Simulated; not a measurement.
## Screened interactions in NaFeO3 (cubic perovskite) (Pm-3m)

Aim: U, U′ and J for the Fe d shell of NaFeO3 (cubic perovskite) (Pm-3m).

Program: an electronic-structure code. Level of theory: non-magnetic LDA, then constrained RPA, plane waves, PAW. Results are calculated unless marked as measured.

The structure was built from a prototype and need not be the compound's stable phase.

### 1. The starting structure

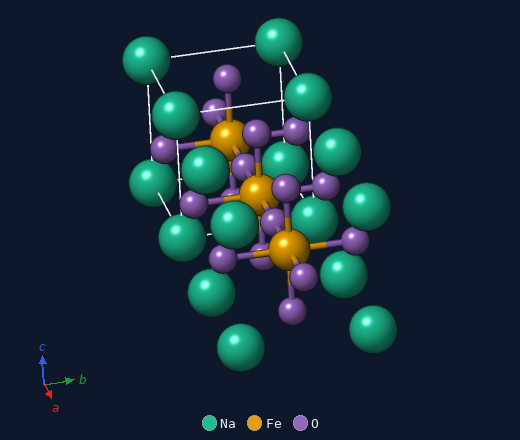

The cell as given, from a free direction (sodium teal, iron orange, oxygen purple). 3×1×1 cells are drawn. Some periodic images of atoms are drawn too.

Structure file:

```cif
data_structure
_symmetry_space_group_name_H-M 'Pm-3m'
_symmetry_Int_Tables_number 221
_cell_length_a 3.5876
_cell_length_b 3.5876
_cell_length_c 3.5876
_cell_angle_alpha 90.000
_cell_angle_beta 90.000
_cell_angle_gamma 90.000
_cell_volume 46.18
loop_
_atom_site_label
_atom_site_type_symbol
_atom_site_symmetry_multiplicity
_atom_site_Wyckoff_symbol
_atom_site_fract_x
_atom_site_fract_y
_atom_site_fract_z
_atom_site_occupancy
Na1 Na 1 a 0.00000 0.00000 0.00000 1
Fe1 Fe 1 b 0.50000 0.50000 0.50000 1
O1 O 3 c 0.00000 0.50000 0.50000 1
```

The structure was relaxed with LDA. The structure type comes from a generator and need not be one that this composition takes. The structure was generated from a model, not taken from a measurement. The runs that relaxed it are not among those shown. The program's search for lower electronic states was switched off, so nothing shows that the state found is the lowest. The default PAW set here is soft_2. Its files were made with PBE.

### 2. LDA bands and orbital weights

This step: DFT, LDA, plane waves, PAW.

input.yaml

```yaml
crystal:
  lattice:
    - [0.0, 0.0, -3.58761839]
    - [0.0, -3.58761839, 0.0]
    - [-3.58761839, 0.0, 0.0]
  atoms:
    - { symbol: Na, position: [0.0, 0.0, 0.0] }
    - { symbol: Fe, position: [0.5, 0.5, 0.5] }
    - { symbol: O, position: [0.5, 0.5, 0.0] }
    - { symbol: O, position: [0.5, 0.0, 0.5] }
    - { symbol: O, position: [0.0, 0.5, 0.5] }
kpoints:
  mp_grid: { grid: [6, 6, 6] }
  band_path:
    path:
      - [[0.0, 0.0, 0.0], [0.0, 0.5, 0.0], [0.5, 0.5, 0.0], [0.0, 0.0, 0.0], [0.5, 0.5, 0.5], [0.0, 0.5, 0.0]]
      - [[0.5, 0.5, 0.5], [0.5, 0.5, 0.0]]
    npoints: 10
hamiltonian:
  xc: lda
scf:
  occupations: { method: gaussian, width: 0.08 }
  n_extra_bands: 19
  max_iter: 150
  lower_state_search: "off"
output:
  eigenvalues: true
  forces: true
  stress: true
  fatbands: true
  write_density: true
  write_potential: true
  elf: true
  volumetric_format: npy
```

Started as:

```
dft run input.yaml --threads 4 --pin off --max-ram 9216MiB --backend cpu --events-out ev --progress --plain --runs-dir out
```

Numbers of over 12 decimals in the logs are rounded to 6 here.

The program printed:

```text
scf.n_extra_bands = 19 over 22 filled bands (N_el = 43.0): the run solves 41 bands
Engine: dft, aarch64-unknown-linux-gnu
Pseudopotentials: kind: paw
Pseudopotential: Na, paw, valence charge 9, recommended cutoff 420 eV (normal), Na.paw
Pseudopotential: Fe, paw, valence charge 16, recommended cutoff 420 eV (normal), Fe.paw
Pseudopotential: O, paw, valence charge 6, recommended cutoff 420 eV (normal), O.paw
Functional definition: SPW92
  exchange = slater_x
  correlation = pw_c
Crystal: 5 atoms, lattice volume = 46.176 Å³
Basis set: ecut = 420 eV, 895 PW (Γ)
Bands: 41, of which v1, the nominal top of the filled ones, is band 22 counted from 1 (21 counted from 0)
Symmetry: 48 space group operations
Space group: Pm-3m (ITA 221), of the structure as read, at distance tolerance 3.6e-5 Å
k-points: 20 of 216
Non-local potential: Na, projectors of the file, l = 0: 3, l = 1: 2, l = 2: 1
Non-local potential: Fe, projectors of the file, l = 0: 3, l = 1: 2, l = 2: 3, l = 3: 1
Non-local potential: O, projectors of the file, l = 0: 2, l = 1: 2, l = 2: 1
PAW form: soft (Blöchl's): semilocal exchange-correlation on the pseudo side does not see the compensation charge
PAW frozen core: Na, regenerated for the run's functional, and the local potential with it (the file was generated under x = pbe(κ = 0.804, μ = 0.219515), c = pbe(β = 0.066725))
PAW frozen core: Fe, regenerated for the run's functional, and the local potential with it (the file was generated under x = pbe(κ = 0.804, μ = 0.219515), c = pbe(β = 0.066725))
PAW frozen core: O, regenerated for the run's functional, and the local potential with it (the file was generated under x = pbe(κ = 0.804, μ = 0.219515), c = pbe(β = 0.066725))
PAW one-centre angular grid: Na, 110 points (default); XC on 64 Gauss nodes
PAW one-centre angular grid: Fe, 590 points (default); XC on 64 Gauss nodes
PAW one-centre angular grid: O, 110 points (default); XC on 64 Gauss nodes
Initial density: superposition of atomic densities (neutral atoms: chi_scale 0, normalization atom), corrected by the library's trained network
Initial wavefunctions: pseudopotential atomic-orbital guess
Functional: x = slater, c = lda
SCF iter   1: F=—  HF=-7550.436727 eV  |F-HF|=—  |Δ(HF+E_count)|=         —  Δρ=1.85e-2  dr2=1.11e-1  ethr=1.77e-3  ⟨swp⟩=5.2  Hψ=3386  notcnv=0  defer=134
preconditioner: auto → LDOS  [metal: Δε(μ)=0.023 eV  Ē_g=24.879 eV  σ=0.080 eV  W_gap=0.16  n_scr=18 (ndim 8)  ℏωp=31.4 eV  f_vac=0.019  D(μ)=11.26/eV (n_scr^D=250)  β→1.0]
SCF iter   2: F=—  HF=-7550.407075 eV  |F-HF|=—  |Δ(HF+E_count)|=   2.97e-2  Δρ=7.29e-3  dr2=1.86e-2  ethr=2.58e-4  ⟨swp⟩=2.0  Hψ=1481  notcnv=0  defer=235
SCF iter   3: F=—  HF=-7550.402682 eV  |F-HF|=—  |Δ(HF+E_count)|=   4.39e-3  Δρ=8.45e-3  dr2=3.03e-2  ethr=4.32e-5  ⟨swp⟩=2.0  Hψ=1143  notcnv=0  defer=235
SCF iter   4: F=—  HF=-7550.400003 eV  |F-HF|=—  |Δ(HF+E_count)|=   2.68e-3  Δρ=5.67e-3  dr2=1.48e-2  ethr=4.32e-5  ⟨swp⟩=1.0  Hψ=584  notcnv=0  defer=235
SCF iter   5: F=—  HF=-7550.398788 eV  |F-HF|=—  |Δ(HF+E_count)|=   1.22e-3  Δρ=3.34e-3  dr2=4.57e-3  ethr=3.44e-5  ⟨swp⟩=1.0  Hψ=584  notcnv=0  defer=235
SCF iter   6: F=—  HF=-7550.398505 eV  |F-HF|=—  |Δ(HF+E_count)|=   2.82e-4  Δρ=2.07e-3  dr2=1.71e-3  ethr=1.06e-5  ⟨swp⟩=1.0  Hψ=584  notcnv=0  defer=235
SCF iter   7: F=—  HF=-7550.398391 eV  |F-HF|=—  |Δ(HF+E_count)|=   1.14e-4  Δρ=8.13e-4  dr2=2.50e-4  ethr=3.97e-6  ⟨swp⟩=1.0  Hψ=584  notcnv=0  defer=235
SCF iter   8: F=—  HF=-7550.398379 eV  |F-HF|=—  |Δ(HF+E_count)|=   1.26e-5  Δρ=1.25e-4  dr2=6.39e-6  ethr=5.82e-7  ⟨swp⟩=1.0  Hψ=584  notcnv=0  defer=235
SCF iter   9: F=—  HF=-7550.398375 eV  |F-HF|=—  |Δ(HF+E_count)|=   3.85e-6  Δρ=4.15e-5  dr2=7.10e-7  ethr=1.49e-8  ⟨swp⟩=1.4  Hψ=614  notcnv=0  defer=235
SCF iter  10: F=-7550.398375 eV  HF=-7550.398375 eV  |F-HF|=2.86e-8  |Δ(HF+E_count)|=   3.41e-8  Δρ=8.85e-6  dr2=2.96e-8  ethr=2.33e-10  ⟨swp⟩=11.8  Hψ=5457  notcnv=0
SCF 1 converged in 10 iterations: F = -7550.398375 eV  dr2 = 2.96e-8
  greatest PAW one-centre occupation: 1.001 electrons in one spin orbital (limit 2), on the Fe atom at site 1 (counted from 0), in its partial waves of l = 0
NSCF: frozen V_eff on 62 k-points
SCF converged after 10 iterations
Free energy (F): -7550.398375 eV
Harris-Foulkes:  -7550.398375 eV  (|F-HF|=2.86e-8)
Internal energy: -7550.362001 eV  (E = F + TS)
E sigma→0 (E₀):  -7550.380188 eV
Entropy (-TS):   -0.036373 eV (-7.275 meV/atom)
Fermi energy:    8.770996 eV
--- Per-component energies (eV) ---
  E_band       = -532.977701
  E_kinetic    = 994.414062
  E_local      = -4767.906642  (includes V_loc(G=0)·N_el)
  E_nonlocal   = 479.135827
  E_hartree    = 1837.697888
  E_xc         = -373.539358
  E_vxc        = -481.912949  (∫ρ·V_xc dr)
  E_paw        = -1981.487943  (= ΣΔE_a)
  E_vpaw       = -432.102643  (= ΣTr[D̂ρ^β])
  E_aug_tail   = 0.007824  (compensation charges beyond the density's cutoff)
  E_ewald      = -3739.516849
  E_core_change = 0.833190  (= ΣΔE_core)
  E_smearing   = -0.036373  (= −TS)
  E_closure    = -0.000000  (closes the sum)
  Σ components = -7550.398375   (vs F -7550.398375, Δ=0.00e0)
--- Forces (eV/Å), atoms counted from 1 ---
  atom   1  Na     0.00000000    -0.00000000    -0.00000000
  atom   2  Fe    -0.00000000     0.00000000    -0.00000000
  atom   3  O     -0.00000000    -0.00000000     0.00000000
  atom   4  O     -0.00000000     0.00000000     0.00000000
  atom   5  O     -0.00000000    -0.00000000     0.00000000
  max |Σ_I F_I| component: 9.60e-29 eV/Å
--- Stress (GPa, compression-positive) ---
        0.025504      -0.000000       0.000000
       -0.000000       0.025504       0.000000
        0.000000       0.000000       0.025504
  P = ⅓ Tr σ = 0.0255 GPa (0.255 kbar)
--- Band table (eV; the first three rows and the last of 20) ---
  k-point 0: bands = [... 18 lower, 7.1847, 7.1847, 7.6464, 7.6464, 7.6464, 8.3065, 8.3065, 15.1485, ... 15 higher]
  k-point 1: bands = [... 18 lower, 7.0344, 7.4401, 7.4401, 8.1038, 8.1038, 8.3097, 9.6415, 15.7153, ... 15 higher]
  k-point 2: bands = [... 18 lower, 6.7522, 7.4721, 7.4721, 8.3144, 8.8572, 8.8572, 10.8936, 17.0645, ... 15 higher]
  k-point 19: bands = [... 18 lower, 8.6023, 8.6023, 9.0666, 9.0666, 9.0666, 13.5940, 13.5940, 17.4456, ... 15 higher]
```

The job ended after 2 s (4 threads of Arm Neoverse V2, shared host; peak memory 0.35 GiB; 7 s of CPU time).

The column dr2 measures how far the density is from self-consistency, as an energy; F and HF (Harris–Foulkes) agree once it is small.

Numbers from this step:

```
pressure : 0.02550 GPa
```

The electronic bands at the labelled points (eV, zero at the Fermi level):

| point | band 18 | band 19 | band 20 | band 21 | band 22 | band 23 | band 24 | band 25 |
| --- | --- | --- | --- | --- | --- | --- | --- | --- |
| Γ | -1.59 | -1.59 | -1.59 | -1.12 | -1.12 | -1.12 | -0.46 | -0.46 |
| X | -2.31 | -2.15 | -1.29 | -1.29 | -0.45 | 0.39 | 0.39 | 2.58 |
| M | -2.66 | -2.66 | -0.20 | 0.20 | 0.39 | 0.39 | 0.94 | 4.82 |
| Γ | -1.59 | -1.59 | -1.59 | -1.12 | -1.12 | -1.12 | -0.46 | -0.46 |
| R | -0.17 | -0.17 | -0.17 | 0.30 | 0.30 | 0.30 | 4.82 | 4.82 |
| X | -2.31 | -2.15 | -1.29 | -1.29 | -0.45 | 0.39 | 0.39 | 2.58 |
| jump to R | -0.17 | -0.17 | -0.17 | 0.30 | 0.30 | 0.30 | 4.82 | 4.82 |
| M | -2.66 | -2.66 | -0.20 | 0.20 | 0.39 | 0.39 | 0.94 | 4.82 |

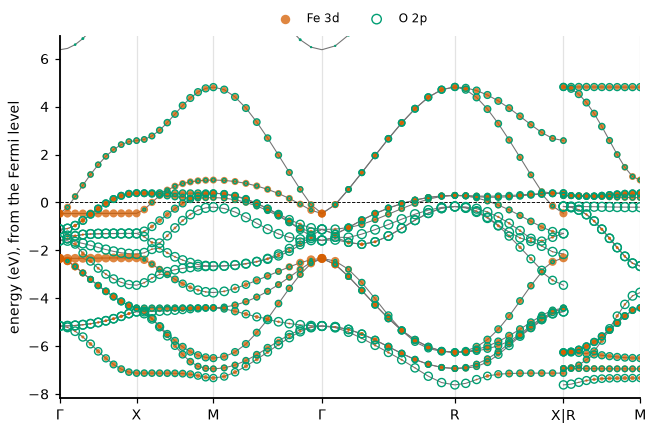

Electronic bands along the path; dots are coloured as in the legend, and their area grows with the weight.

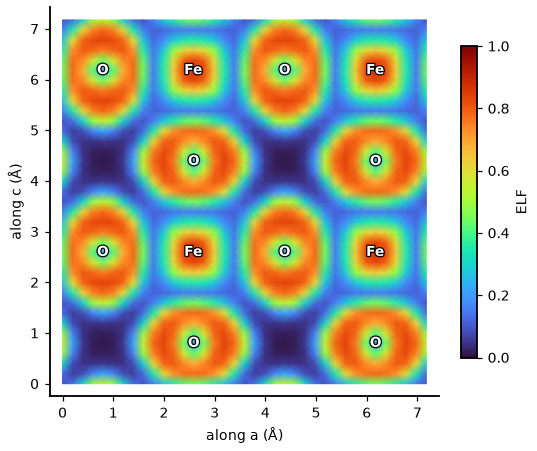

ELF in the ac plane at fractional y = 0.500, with atoms of Fe and O within 0.2 Å of it. It is the smooth field of the valence electrons, not physical close to the nuclei. The map starts off the cell's origin, so that atoms lie inside it.

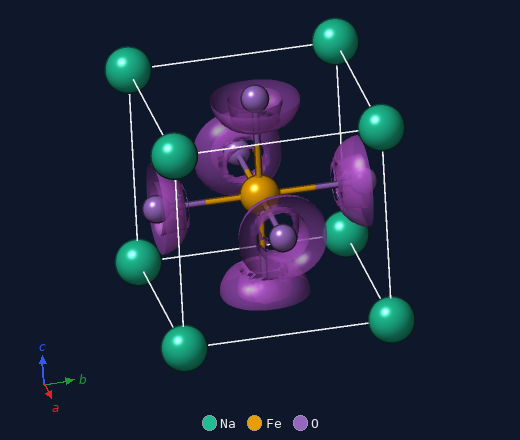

Surface of ELF = 0.8.

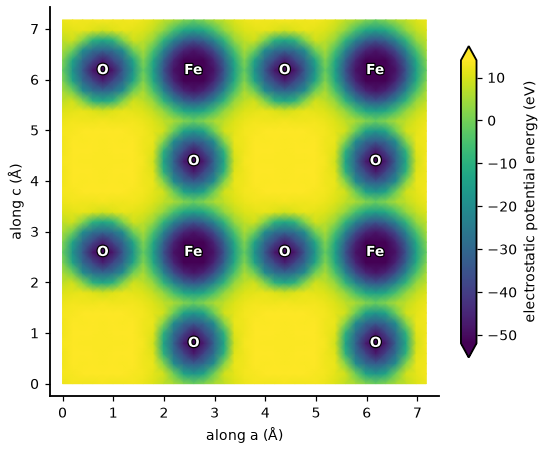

Electrostatic potential energy in the ac plane at fractional y = 0.500, with atoms of Fe and O within 0.2 Å of it. With pseudopotentials it is smooth inside the atoms' cores, unlike the true potential. The map starts off the cell's origin, so that atoms lie inside it.

(Continued in part 2 of 2.)

[Paths, hosts, dates, memory and timing lines, banners, echoed tables and standing remarks are left out of the program output.]

[Logs are printed without paths, hosts, clocks, repeated set-up lines and the standing remarks that a program may print on its own settings, such as how far it seeks lower states.]

[Runs of the session that timed out or met a known fault of the program may be left out.]

[Hosts, paths, dates, database ids (printed as entryN), source tags and the programs' standing remarks are cut or masked in the printed files.]
